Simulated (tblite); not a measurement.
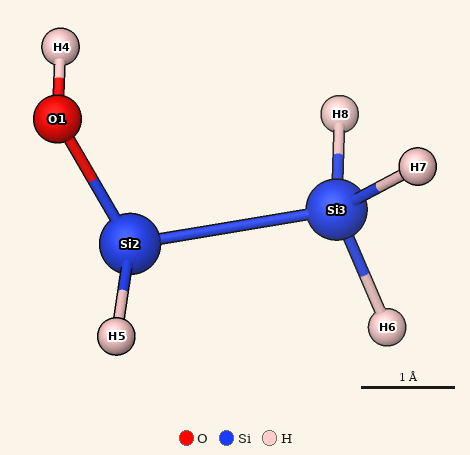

Fig. 1: The input geometry (ball-and-stick view, seen at a tilt; atoms are numbered from 1 in the order of the input).

Geometry relaxation, with input and output: Si2H5O

Si2H5O, multiplicity 2, computed with GFN2-xTB, U-SCC, ddCOSMO solvent (tblite 0.8.0).

The geometry comes from this level: PBE0-D4/def2-TZVP.

## Input file (run.py)
```python
import json
import numpy as np
from ase.io.zmatrix import parse_zmatrix
from tblite.ase import TBLite
from ase.units import kJ, mol as mol_
from ase.units import Debye
from ase.optimize import FIRE

mol = parse_zmatrix("""
O
Si 1 1.657395
Si 2 2.343905 1 114.15493
H 1 0.958878 2 116.90097 3 52.25729
H 2 1.489956 1 104.6965 4 176.50075
H 3 1.487762 2 108.02367 5 63.55383
H 3 1.490936 6 108.94531 2 124.96027
H 3 1.489316 6 108.65637 7 117.43353
""")
start = mol.get_positions()

mol.calc = TBLite(
    method="GFN2-xTB",
    charge=0,
    multiplicity=2,
    spin_polarization=1.0,
    solvation=("ddX", 32.7, "cosmo"),
    verbosity=0,
)
opt = FIRE(mol, trajectory="opt.traj", logfile="-")
done = opt.run(fmax=0.02, steps=200)
print("converged:", done, "after", opt.nsteps, "steps")
print(f"E: {mol.get_potential_energy() / (kJ / mol_):.6f} kJ/mol")
print(f"Dipole: {np.linalg.norm(mol.get_dipole_moment()) / Debye:.4f} D")
print("Charges:", np.round(mol.get_charges(), 4))
print("Final positions (angstrom):")
for a in mol:
    print(f"{a.symbol:<2} {a.x:12.6f} {a.y:12.6f} {a.z:12.6f}")
print(f"largest displacement {np.linalg.norm(mol.positions - start, axis=1).max():.4f} angstrom")
json.dump(dict(energy=mol.get_potential_energy(), forces=mol.get_forces().tolist(), dipole=mol.get_dipole_moment().tolist(), charges=mol.get_charges().tolist(),
               symbols=mol.get_chemical_symbols(), start=start.tolist(), final=mol.positions.tolist(), success=bool(done)), open("results.json", "w"))
```

Machine: 1 thread of Intel Xeon @ 3.00GHz (Skylake/Cascade Lake), 64 GiB of memory available, shared host.

Launched with:
```bash
python run.py
```

## Log
```
Step     Time          Energy          fmax
FIRE:    0 18:08:50     -273.791027        0.734498
FIRE:    1 18:08:50     -273.806807        0.557633
FIRE:    2 18:08:50     -273.829695        0.366570
FIRE:    3 18:08:50     -273.848464        0.366168
FIRE:    4 18:08:50     -273.857786        0.377490
FIRE:    5 18:08:51     -273.860225        0.424763
FIRE:    6 18:08:51     -273.861309        0.396756
FIRE:    7 18:08:51     -273.863219        0.345960
FIRE:    8 18:08:51     -273.865549        0.282250
FIRE:    9 18:08:51     -273.867913        0.218850
FIRE:   10 18:08:51     -273.870072        0.200164
FIRE:   11 18:08:51     -273.871951        0.186854
FIRE:   12 18:08:51     -273.873566        0.174756
FIRE:   13 18:08:51     -273.875082        0.166511
FIRE:   14 18:08:51     -273.876469        0.165134
FIRE:   15 18:08:51     -273.877776        0.167595
FIRE:   16 18:08:52     -273.879201        0.164406
FIRE:   17 18:08:52     -273.881050        0.145953
FIRE:   18 18:08:52     -273.883416        0.132376
FIRE:   19 18:08:52     -273.885798        0.106783
FIRE:   20 18:08:52     -273.887554        0.092835
FIRE:   21 18:08:52     -273.888324        0.101851
FIRE:   22 18:08:52     -273.888423        0.096501
FIRE:   23 18:08:52     -273.888596        0.086541
FIRE:   24 18:08:52     -273.888810        0.073454
FIRE:   25 18:08:52     -273.889043        0.059446
FIRE:   26 18:08:52     -273.889283        0.050948
FIRE:   27 18:08:52     -273.889514        0.047617
FIRE:   28 18:08:52     -273.889729        0.045760
FIRE:   29 18:08:52     -273.889955        0.044240
FIRE:   30 18:08:52     -273.890207        0.045947
FIRE:   31 18:08:53     -273.890489        0.049972
FIRE:   32 18:08:53     -273.890824        0.047185
FIRE:   33 18:08:53     -273.891226        0.042960
FIRE:   34 18:08:53     -273.891653        0.043051
FIRE:   35 18:08:53     -273.892070        0.042917
FIRE:   36 18:08:53     -273.892472        0.042975
FIRE:   37 18:08:53     -273.892916        0.041945
FIRE:   38 18:08:53     -273.893408        0.034247
FIRE:   39 18:08:53     -273.893812        0.064103
FIRE:   40 18:08:53     -273.893915        0.132563
FIRE:   41 18:08:53     -273.894104        0.025543
FIRE:   42 18:08:53     -273.894040        0.109893
FIRE:   43 18:08:53     -273.894081        0.087594
FIRE:   44 18:08:53     -273.894132        0.048190
FIRE:   45 18:08:54     -273.894157        0.015613
converged: True after 45 steps
E: -26426.768893 kJ/mol
Dipole: 1.0691 D
Charges: [-0.5244  0.3899  0.3682  0.314  -0.0909 -0.1773 -0.1306 -0.1487]
Final positions (angstrom):
O      0.058242    -0.005210     0.021731
Si     1.708306     0.027923     0.013567
Si     2.593420     2.129896     0.025390
H     -0.434864     0.467439    -0.646341
H      1.900672    -0.917916     1.118588
H      4.057555     2.011456    -0.057354
H      2.356846     3.091259     1.122380
H      2.160494     2.861707    -1.180044
largest displacement 0.1868 angstrom
```

## Trajectory as extended XYZ (Å, eV, eV/Å), 13 of the 46 frames kept, from step=0 to step=45
```
8
Properties=species:S:1:pos:R:3:forces:R:3 step=0 energy=-273.79103
O     0.0000    0.0000    0.0000    0.1847   0.0482   0.0612
Si    1.6574    0.0000    0.0000    0.5110   0.5179   0.1007
Si    2.6165    2.1387    0.0000   -0.3200  -0.5876  -0.0624
H    -0.4338    0.5234   -0.6762    0.0272  -0.1088   0.1118
H     2.0354   -0.8110    1.1914   -0.3749   0.0599  -0.2468
H     4.0938    1.9807   -0.0778   -0.3764   0.1309   0.0565
H     2.2805    2.9674    1.1930    0.1895  -0.0271  -0.3399
H     2.1508    2.8674   -1.2125    0.1588  -0.0333   0.3190
8
Properties=species:S:1:pos:R:3:forces:R:3 step=4 energy=-273.85779
O     0.0286    0.0049    0.0059    0.2062   0.0778  -0.0215
Si    1.6877    0.0341    0.0075   -0.1696  -0.3277  -0.0794
Si    2.5928    2.1000   -0.0026    0.0923   0.3295   0.0581
H    -0.4311    0.5130   -0.6657    0.0617  -0.1175   0.1252
H     2.0001   -0.8073    1.1697   -0.1988  -0.0848  -0.0244
H     4.0600    1.9916   -0.0726   -0.0816   0.0165   0.0249
H     2.2983    2.9653    1.1610    0.0813   0.0656  -0.1124
H     2.1642    2.8650   -1.1852    0.0086   0.0407   0.0296
8
Properties=species:S:1:pos:R:3:forces:R:3 step=8 energy=-273.86555
O     0.0432    0.0084    0.0076   -0.0071  -0.0114   0.0620
Si    1.6911    0.0314    0.0055    0.0308  -0.2299  -0.1608
Si    2.5896    2.1010   -0.0013    0.0601   0.1822   0.0186
H    -0.4285    0.5062   -0.6589   -0.0030  -0.0387   0.0229
H     1.9828   -0.8103    1.1636   -0.1406  -0.1525   0.0756
H     4.0487    1.9951   -0.0703    0.0752  -0.0044   0.0131
H     2.3060    2.9683    1.1490    0.0246   0.1626   0.0489
H     2.1678    2.8664   -1.1774   -0.0400   0.0921  -0.0803
8
Properties=species:S:1:pos:R:3:forces:R:3 step=11 energy=-273.87195
O     0.0427    0.0083    0.0096    0.0314  -0.0352   0.0819
Si    1.6919    0.0215   -0.0009    0.1074  -0.0137  -0.0896
Si    2.5923    2.1091   -0.0005   -0.0316  -0.0506  -0.0166
H    -0.4283    0.5043   -0.6575   -0.0204  -0.0179  -0.0040
H     1.9772   -0.8164    1.1666   -0.1454  -0.1155   0.0208
H     4.0516    1.9949   -0.0697    0.0556   0.0097   0.0139
H     2.3070    2.9747    1.1509    0.0256   0.1483   0.0356
H     2.1662    2.8701   -1.1806   -0.0226   0.0749  -0.0420
8
Properties=species:S:1:pos:R:3:forces:R:3 step=15 energy=-273.87778
O     0.0450    0.0068    0.0158    0.1011   0.0191  -0.0243
Si    1.6997    0.0111   -0.0120    0.0102   0.0573   0.0801
Si    2.5927    2.1137   -0.0008   -0.0289  -0.0459  -0.0054
H    -0.4285    0.4999   -0.6548    0.0291  -0.0685   0.0666
H     1.9607   -0.8303    1.1696   -0.1292  -0.0324  -0.1017
H     4.0576    1.9956   -0.0681   -0.0433   0.0253   0.0143
H     2.3102    2.9911    1.1540    0.0461   0.0394  -0.0841
H     2.1633    2.8786   -1.1858    0.0149   0.0058   0.0545
8
Properties=species:S:1:pos:R:3:forces:R:3 step=19 energy=-273.88580
O     0.0613    0.0059    0.0208   -0.0418  -0.0156  -0.0094
Si    1.7096    0.0091   -0.0120    0.0599   0.0796   0.0384
Si    2.5904    2.1143   -0.0009    0.0218   0.0324   0.0233
H    -0.4265    0.4875   -0.6452   -0.0047  -0.0230   0.0103
H     1.9263   -0.8498    1.1588   -0.0379  -0.0664  -0.0288
H     4.0566    2.0000   -0.0646   -0.0420   0.0175   0.0031
H     2.3203    3.0123    1.1438    0.0320   0.0030  -0.0824
H     2.1627    2.8872   -1.1828    0.0126  -0.0277   0.0455
8
Properties=species:S:1:pos:R:3:forces:R:3 step=22 energy=-273.88842
O     0.0691    0.0034    0.0229   -0.0200  -0.0298   0.0087
Si    1.7181    0.0156   -0.0064   -0.0350   0.0027   0.0057
Si    2.5913    2.1177    0.0011    0.0130   0.0029   0.0007
H    -0.4264    0.4791   -0.6398   -0.0264   0.0109  -0.0312
H     1.9042   -0.8661    1.1488    0.0200  -0.0711   0.0119
H     4.0518    2.0042   -0.0624    0.0663   0.0034  -0.0076
H     2.3289    3.0239    1.1300   -0.0030   0.0822   0.0505
H     2.1637    2.8888   -1.1763   -0.0149  -0.0011  -0.0387
8
Properties=species:S:1:pos:R:3:forces:R:3 step=26 energy=-273.88928
O     0.0677    0.0022    0.0229   -0.0423  -0.0037  -0.0232
Si    1.7165    0.0156   -0.0059   -0.0158  -0.0043   0.0313
Si    2.5920    2.1181    0.0014    0.0187   0.0293   0.0214
H    -0.4274    0.4793   -0.6409   -0.0022  -0.0138   0.0034
H     1.9052   -0.8694    1.1491    0.0114  -0.0466  -0.0171
H     4.0548    2.0044   -0.0627    0.0246   0.0070  -0.0046
H     2.3288    3.0277    1.1321    0.0105   0.0463   0.0032
H     2.1631    2.8886   -1.1780   -0.0048  -0.0142  -0.0143
8
Properties=species:S:1:pos:R:3:forces:R:3 step=30 energy=-273.89021
O     0.0640    0.0006    0.0217    0.0011  -0.0145   0.0032
Si    1.7140    0.0157   -0.0028   -0.0041   0.0329   0.0318
Si    2.5940    2.1207    0.0034    0.0028   0.0050   0.0200
H    -0.4288    0.4788   -0.6421   -0.0124  -0.0016  -0.0130
H     1.9067   -0.8757    1.1478   -0.0018  -0.0303  -0.0295
H     4.0586    2.0052   -0.0633   -0.0151   0.0115   0.0003
H     2.3298    3.0342    1.1336    0.0222   0.0241  -0.0273
H     2.1623    2.8871   -1.1802    0.0072  -0.0272   0.0144
8
Properties=species:S:1:pos:R:3:forces:R:3 step=34 energy=-273.89165
O     0.0601   -0.0024    0.0199    0.0249  -0.0062   0.0133
Si    1.7109    0.0215    0.0051   -0.0090   0.0039   0.0084
Si    2.5958    2.1233    0.0084   -0.0106  -0.0035   0.0123
H    -0.4312    0.4770   -0.6441   -0.0075  -0.0023  -0.0095
H     1.9076   -0.8870    1.1414   -0.0119  -0.0151  -0.0262
H     4.0599    2.0079   -0.0637   -0.0100   0.0053   0.0055
H     2.3347    3.0454    1.1308    0.0217   0.0360  -0.0094
H     2.1628    2.8810   -1.1799    0.0025  -0.0181   0.0056
8
Properties=species:S:1:pos:R:3:forces:R:3 step=38 energy=-273.89341
O     0.0584   -0.0051    0.0201   -0.0127   0.0184  -0.0131
Si    1.7083    0.0270    0.0131    0.0042  -0.0034  -0.0218
Si    2.5947    2.1264    0.0188   -0.0036   0.0047  -0.0010
H    -0.4340    0.4719   -0.6462    0.0163  -0.0202   0.0223
H     1.9044   -0.9052    1.1275   -0.0065  -0.0180   0.0012
H     4.0584    2.0117   -0.0617    0.0028  -0.0084   0.0119
H     2.3474    3.0707    1.1255    0.0095   0.0322   0.0049
H     2.1630    2.8692   -1.1793   -0.0100  -0.0051  -0.0043
8
Properties=species:S:1:pos:R:3:forces:R:3 step=41 energy=-273.89410
O     0.0582   -0.0054    0.0218   -0.0098   0.0126  -0.0134
Si    1.7080    0.0275    0.0132    0.0154   0.0139   0.0148
Si    2.5935    2.1300    0.0254   -0.0027  -0.0048   0.0018
H    -0.4350    0.4676   -0.6465    0.0101  -0.0123   0.0173
H     1.9007   -0.9181    1.1192   -0.0023   0.0060  -0.0198
H     4.0578    2.0118   -0.0578   -0.0084  -0.0093   0.0126
H     2.3567    3.0913    1.1230    0.0045  -0.0026  -0.0206
H     2.1607    2.8618   -1.1803   -0.0070  -0.0034   0.0072
8
Properties=species:S:1:pos:R:3:forces:R:3 step=45 energy=-273.89416
O     0.0582   -0.0052    0.0217    0.0041   0.0042  -0.0014
Si    1.7083    0.0279    0.0136    0.0039   0.0114   0.0063
Si    2.5934    2.1299    0.0254   -0.0010  -0.0016  -0.0008
H    -0.4349    0.4674   -0.6463    0.0025  -0.0039   0.0057
H     1.9007   -0.9179    1.1186   -0.0007  -0.0001  -0.0121
H     4.0576    2.0115   -0.0573   -0.0049  -0.0093   0.0115
H     2.3569    3.0913    1.1224    0.0031   0.0024  -0.0141
H     2.1605    2.8617   -1.1800   -0.0069  -0.0031   0.0049
```

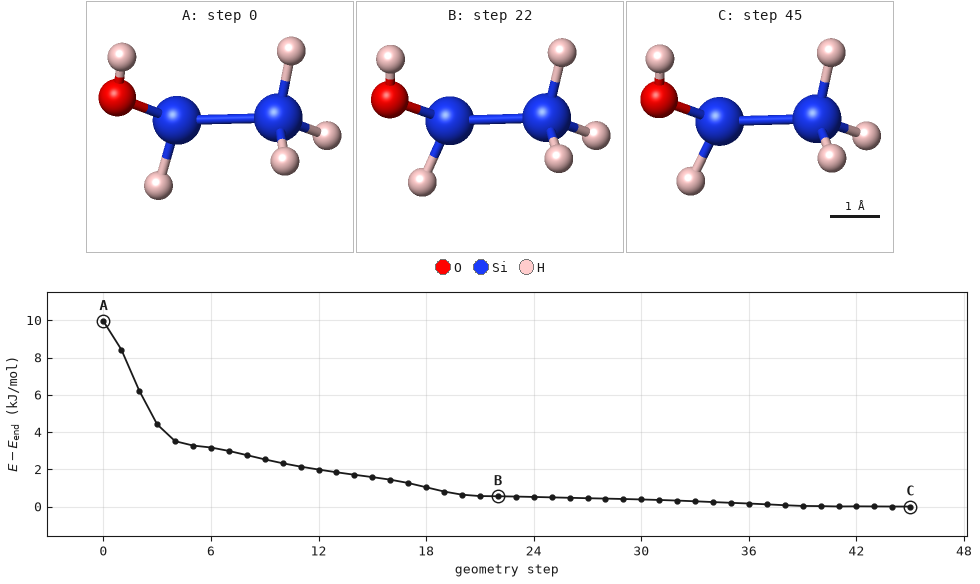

Fig. 2: Frames of the relaxation (ball-and-stick view, seen at a tilt) above the curves, on which the letters mark them (steps are counted from 0).

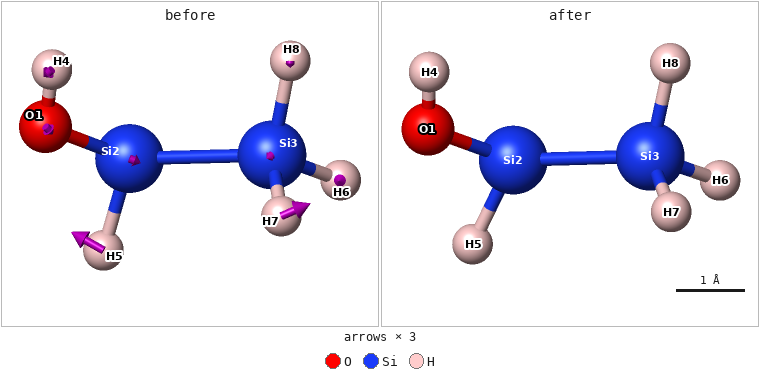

Fig. 3: Before (left) and after (right) the relaxation, at one scale (ball-and-stick view, seen at a tilt). The pink arrows give the displacements, magnified 3 times. The atom that moves furthest after the best rigid fit is H5 (0.19 Å). By element the largest moves are H 0.19 Å, O 0.06 Å, Si 0.06 Å. Distances before and after: Si2–Si3 2.344 → 2.281 Å, Si2–H5 1.490 → 1.467 Å, Si3–H7 1.491 → 1.478 Å, O1–Si2 1.657 → 1.650 Å. Among the angles that change: Si3–Si2–H5 113.1° → 122.6°, Si2–Si3–H7 114.5° → 122.8°, O1–Si2–H5 104.7° → 96.6°. The energy falls by 9.95 kJ/mol in 45 geometry steps. The largest force component goes from 0.59 to 0.014 eV/Å. (Atoms are counted from 1 in the order of the input.)

## Summary

- outcome: converged
- total energy: −10.065425 hartree
- largest force: 0.016 eV/Å
- dipole moment: 1.07 D
- wall time: 4.5 s
- peak memory: 0.11 GiB
